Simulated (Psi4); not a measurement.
**CO (charge +1): geometry relaxation (part 2 of 3)**

CO, charge +1, multiplicity 2; wB97X-D/pcseg-1, UKS (Psi4 1.11). The starting geometry was optimised with wB97X-D/pcseg-1.

Geometry of the input (Å):
```
C  0.4835  -0.2132  0.1941
O  -0.4814  0.1922  -0.2304
```

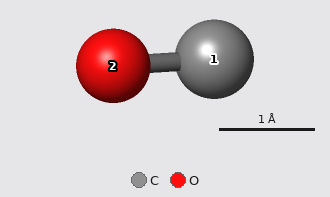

Fig. 1: The starting structure (ball-and-stick view, seen at an oblique angle; atoms are numbered from 1 in the order of the input).

**Output, continued**
```
       Center              X                  Y                   Z               Mass
    ------------   -----------------  -----------------  -----------------  -----------------
         C            0.000000000000    -0.000000000000     0.635598885200    12.000000000000
         O           -0.000000000000     0.000000000000    -0.476850724359    15.994914619570

  Running in c1 symmetry.

  Rotational constants: A = ************  B =      1.98679  C =      1.98679 [cm^-1]
  Rotational constants: A = ************  B =  59562.43973  C =  59562.43973 [MHz]
  Nuclear repulsion =   22.832949819825487

  Charge       = 1
  Multiplicity = 2
  Electrons    = 13
  Nalpha       = 7
  Nbeta        = 6

  ==> Algorithm <==

  SCF Algorithm Type is DF.
  DIIS enabled.
  MOM disabled.
  Fractional occupation disabled.
  Guess Type is READ.
  Energy threshold   = 1.00e-08
  Density threshold  = 1.00e-08
  Integral threshold = 1.00e-12

   => Molecular Quadrature <=

    Radial Scheme          =       TREUTLER
    Pruning Scheme         =           NONE
    Nuclear Scheme         =       TREUTLER

    Blocking Scheme        =         OCTREE
    BS radius alpha        =              1
    Pruning alpha          =              1
    Radial Points          =             75
    Spherical Points       =            302
    Total Points           =          43193
    Total Blocks           =            389
    Max Points             =            256
    Max Functions          =             28
    Weights Tolerance      =       1.00E-15

   => Loading Basis Set <=

    Name: PCSEG-1
    Role: ORBITAL
    Keyword: BASIS

  Reading orbitals from file scr/input.default.3488646.180.npy, no projection.

   => Auxiliary Basis Set <=

  Basis Set: (PCSEG-1 AUX)
    Blend: DEF2-UNIVERSAL-JKFIT
    Number of shells: 50
    Number of basis functions: 152
    Number of Cartesian functions: 182
    Spherical Harmonics?: true
    Max angular momentum: 4

  Cached 100.0% of DFT collocation blocks in 0.034 [GiB].

  Minimum eigenvalue in the overlap matrix is 2.5014980036E-02.
  Reciprocal condition number of the overlap matrix is 7.7798119881E-03.
    Using symmetric orthogonalization.

  ==> Pre-Iterations <==

  SCF Guess: Orbitals guess was supplied from a previous computation.

   -------------------------------------------------------
    Irrep   Nso     Nmo     Nalpha   Nbeta   Ndocc  Nsocc
   -------------------------------------------------------
     A         28      28       7       6       6       1
   -------------------------------------------------------
    Total      28      28       7       6       6       1
   -------------------------------------------------------

  ==> Iterations <==

                           Total Energy        Delta E     RMS |[F,P]|

   @DF-UKS iter   0:  -112.76994728792641   -1.12770e+02   2.60191e-03
   @DF-UKS iter   1:  -112.73254108020362    3.74062e-02   5.52610e-04 ADIIS/DIIS
   @DF-UKS iter   2:  -112.73250939124362    3.16890e-05   7.26650e-04 ADIIS/DIIS
   @DF-UKS iter   3:  -112.73264576940393   -1.36378e-04   1.43025e-04 ADIIS/DIIS
   @DF-UKS iter   4:  -112.73265327985473   -7.51045e-06   2.79026e-05 DIIS
   @DF-UKS iter   5:  -112.73265443361437   -1.15376e-06   6.42174e-06 DIIS
   @DF-UKS iter   6:  -112.73265454312278   -1.09508e-07   1.01434e-06 DIIS
   @DF-UKS iter   7:  -112.73265454539957   -2.27679e-09   5.13091e-07 DIIS
   @DF-UKS iter   8:  -112.73265454632278   -9.23208e-10   1.61902e-07 DIIS
   @DF-UKS iter   9:  -112.73265454641501   -9.22284e-11   7.61237e-09 DIIS
  Energy and wave function converged.

  ==> Post-Iterations <==

   Electrons on quadrature grid:
      Nalpha   =    6.9999998264 ; deviation = -1.736e-07
      Nbeta    =    5.9999997832 ; deviation = -2.168e-07
      Ntotal   =   12.9999996097 ; deviation = -3.903e-07

   @Spin Contamination Metric:   2.134568951E-02
   @S^2 Expected:                7.500000000E-01
   @S^2 Observed:                7.713456895E-01
   @S   Expected:                5.000000000E-01
   @S   Observed:                5.000000000E-01

    Final Occupation by Irrep:
              A
    DOCC [     6 ]
    SOCC [     1 ]
    NA   [     7 ]
    NB   [     6 ]

  @DF-UKS Final Energy:  -112.73265454641501

   => Energetics <=

    Nuclear Repulsion Energy =             22.8329498198254868
    One-Electron Energy =                -193.0869760162228204
    Two-Electron Energy =                  67.0303271559354528
    DFT Exchange-Correlation Energy =      -9.5089549175584889
    Empirical Dispersion Energy =          -0.0000005883946506
    VV10 Nonlocal Energy =                  0.0000000000000000
    Total Energy =                       -112.7326545464150058

  UHF NO Occupations:
  HONO-2 :    5  A 1.9947894
  HONO-1 :    6  A 1.9947894
  HONO-0 :    7  A 1.0000000
  LUNO+0 :    8  A 0.0052106
  LUNO+1 :    9  A 0.0052106
  LUNO+2 :   10  A 0.0002570
  LUNO+3 :   11  A 0.0000217

Computation Completed

Properties will be evaluated at   0.000000,   0.000000,   0.000000 [a0]

Properties computed using the SCF density matrix

 Multipole Moments:

 ------------------------------------------------------------------------------------
     Multipole            Electronic (a.u.)      Nuclear  (a.u.)        Total (a.u.)
 ------------------------------------------------------------------------------------

 L = 1.  Multiply by 2.5417464519 to convert [e a0] to [Debye]
 Dipole X            :         -0.0000000           -0.0000000           -0.0000000
 Dipole Y            :          0.0000000            0.0000000            0.0000000
 Dipole Z            :          1.1517398           -0.0022913            1.1494485
 Magnitude           :                                                    1.1494485

 ------------------------------------------------------------------------------------

	total time  =          1 seconds =       0.02 minutes

         ------------------------------------------------------------
                                   SCF GRAD
         ------------------------------------------------------------

  ==> Geometry <==

    Molecular point group: c1
    Full point group: C_inf_v

    Geometry (in Angstrom), charge = 1, multiplicity = 2:

       Center              X                  Y                   Z               Mass
    ------------   -----------------  -----------------  -----------------  -----------------
         C            0.000000000000    -0.000000000000     0.635598885200    12.000000000000
         O           -0.000000000000     0.000000000000    -0.476850724359    15.994914619570

  Nuclear repulsion =   22.832949819825487

   => Molecular Quadrature <=

    Radial Scheme          =       TREUTLER
    Pruning Scheme         =           NONE
    Nuclear Scheme         =       TREUTLER

    Blocking Scheme        =         OCTREE
    BS radius alpha        =              1
    Pruning alpha          =              1
    Radial Points          =             75
    Spherical Points       =            302
    Total Points           =          43193
    Total Blocks           =            389
    Max Points             =            256
    Max Functions          =             28
    Weights Tolerance      =       1.00E-15

  -Total Gradient:
     Atom            X                  Y                   Z
    ------   -----------------  -----------------  -----------------
       1       -0.000000000000    -0.000000000000     0.005817590823
       2       -0.000000000000     0.000000000000    -0.005950776039

	total time  =          0 seconds =       0.00 minutes

    			-----------------------------------------

    			 OPTKING 3.0: for geometry optimizations

    			        with contributions from

    			-----------------------------------------

	                            ===> Fragment 1 <==

	 Z (Atomic Numbers)          Masses                          Geom
	       6.000000            12.000000          0.00000000 -0.00000000  1.20110782
	       8.000000            15.994915         -0.00000000  0.00000000 -0.90111727

	 - Coordinate -           - BOHR/RAD -       - ANG/DEG -
	 R(1,2)           =         2.102225           1.112450

	        --- Internal Coordinate Step in ANG or DEG, aJ/ANG or AJ/DEG ---
	-------------------------------------------------------------------------------
	           Coordinate      Previous         Force          Change          New
	           ----------      --------        ------          ------        ------
	               R(1,2)       1.11245       -0.04848       -0.00236       1.11009
	-------------------------------------------------------------------------------

	                                 ==> Convergence Check <==

	Measures of convergence in internal coordinates in au.

	Criteria marked as inactive (o), active & met (*), and active & unmet ( ).

	----------------------------------------------------------------------------------------------
	   Step    Total Energy     Delta E     Max Force     RMS Force      Max Disp      RMS Disp
	----------------------------------------------------------------------------------------------
	  Convergence Criteria     1.00e-06 *    3.00e-04 *             o    1.20e-03 *             o
	----------------------------------------------------------------------------------------------
	     2    -112.73265455   -8.93e-04      5.88e-03      5.88e-03 o    4.46e-03      4.46e-03 o  ~
	----------------------------------------------------------------------------------------------

Next Geometry in Ang
	Fragment 1 (Ang)

	    C   0.0000000000  -0.0000000000   0.6344187064
	    O  -0.0000000000   0.0000000000  -0.4756705456

    Structure for next step:
    Molecular point group: c1
    Full point group: C_inf_v

    Geometry (in Angstrom), charge = 1, multiplicity = 2:

    C            0.000000000000    -0.000000000000     0.634250293239
    O           -0.000000000000     0.000000000000    -0.475838958813

gradient() will perform analytic gradient computation.

  ==> Geometry <==

    Molecular point group: c1
    Full point group: C_inf_v

    Geometry (in Angstrom), charge = 1, multiplicity = 2:

       Center              X                  Y                   Z               Mass
    ------------   -----------------  -----------------  -----------------  -----------------
         C            0.000000000000    -0.000000000000     0.634250293239    12.000000000000
         O           -0.000000000000     0.000000000000    -0.475838958813    15.994914619570

  Running in c1 symmetry.

  Rotational constants: A = ************  B =      1.99525  C =      1.99525 [cm^-1]
  Rotational constants: A = ************  B =  59816.00154  C =  59816.00154 [MHz]
  Nuclear repulsion =   22.881499001285480

  Charge       = 1
  Multiplicity = 2
  Electrons    = 13
  Nalpha       = 7
  Nbeta        = 6

   => Molecular Quadrature <=

    Radial Scheme          =       TREUTLER
    Pruning Scheme         =           NONE
    Nuclear Scheme         =       TREUTLER

    Blocking Scheme        =         OCTREE
    BS radius alpha        =              1
    Pruning alpha          =              1
    Radial Points          =             75
    Spherical Points       =            302
    Total Points           =          43193
    Total Blocks           =            391
    Max Points             =            252
    Max Functions          =             28
    Weights Tolerance      =       1.00E-15

   => Auxiliary Basis Set <=

  Basis Set: (PCSEG-1 AUX)
    Blend: DEF2-UNIVERSAL-JKFIT
    Number of shells: 50
    Number of basis functions: 152
    Number of Cartesian functions: 182
    Spherical Harmonics?: true
    Max angular momentum: 4

  Cached 100.0% of DFT collocation blocks in 0.034 [GiB].

  Minimum eigenvalue in the overlap matrix is 2.4925735100E-02.
  Reciprocal condition number of the overlap matrix is 7.7471351781E-03.
    Using symmetric orthogonalization.

  ==> Iterations <==

                           Total Energy        Delta E     RMS |[F,P]|

   @DF-UKS iter   0:  -112.73784519635849   -1.12738e+02   3.68013e-04
   @DF-UKS iter   1:  -112.73266471647369    5.18048e-03   7.69347e-05 DIIS
   @DF-UKS iter   2:  -112.73266407319487    6.43279e-07   1.01599e-04 ADIIS/DIIS
   @DF-UKS iter   3:  -112.73266674371934   -2.67052e-06   1.93589e-05 DIIS
   @DF-UKS iter   4:  -112.73266688222193   -1.38503e-07   3.82643e-06 DIIS
   @DF-UKS iter   5:  -112.73266690384725   -2.16253e-08   8.73700e-07 DIIS
   @DF-UKS iter   6:  -112.73266690591774   -2.07049e-09   1.35165e-07 DIIS
   @DF-UKS iter   7:  -112.73266690595931   -4.15668e-11   7.02577e-08 DIIS
   @DF-UKS iter   8:  -112.73266690597654   -1.72378e-11   2.20370e-08 DIIS
   @DF-UKS iter   9:  -112.73266690597815   -1.60583e-12   1.08013e-09 DIIS
  Energy and wave function converged.

  ==> Post-Iterations <==

   Electrons on quadrature grid:
      Nalpha   =    6.9999998281 ; deviation = -1.719e-07
      Nbeta    =    5.9999997858 ; deviation = -2.142e-07
      Ntotal   =   12.9999996139 ; deviation = -3.861e-07

   @Spin Contamination Metric:   2.110770342E-02
   @S^2 Expected:                7.500000000E-01
   @S^2 Observed:                7.711077034E-01
   @S   Expected:                5.000000000E-01
   @S   Observed:                5.000000000E-01

    Final Occupation by Irrep:
              A
    DOCC [     6 ]
    SOCC [     1 ]
    NA   [     7 ]
    NB   [     6 ]

  @DF-UKS Final Energy:  -112.73266690597815

   => Energetics <=

    Nuclear Repulsion Energy =             22.8814990012854800
    One-Electron Energy =                -193.1781330203688185
    Two-Electron Energy =                  67.0750785994324445
    DFT Exchange-Correlation Energy =      -9.5111109053835659
    Empirical Dispersion Energy =          -0.0000005809436965
    VV10 Nonlocal Energy =                  0.0000000000000000
    Total Energy =                       -112.7326669059781494

  UHF NO Occupations:
  HONO-2 :    5  A 1.9948465
  HONO-1 :    6  A 1.9948465
  HONO-0 :    7  A 1.0000000
  LUNO+0 :    8  A 0.0051535
  LUNO+1 :    9  A 0.0051535
  LUNO+2 :   10  A 0.0002518
  LUNO+3 :   11  A 0.0000215

Computation Completed

Properties will be evaluated at   0.000000,   0.000000,   0.000000 [a0]

Properties computed using the SCF density matrix

 Multipole Moments:

 ------------------------------------------------------------------------------------
     Multipole            Electronic (a.u.)      Nuclear  (a.u.)        Total (a.u.)
 ------------------------------------------------------------------------------------

 L = 1.  Multiply by 2.5417464519 to convert [e a0] to [Debye]
 Dipole X            :         -0.0000000           -0.0000000           -0.0000000
 Dipole Y            :         -0.0000000            0.0000000           -0.0000000
 Dipole Z            :          1.1498062           -0.0022864            1.1475198
 Magnitude           :                                                    1.1475198

 ------------------------------------------------------------------------------------
```

Run time: the Psi4 run behind this (2 atoms in its input) took 9.3 s of wall time on one thread of AMD EPYC 7R43 (Zen 3). The command was `psi4 input.in input.out -n 1`. The host was shared, so the time is rough.
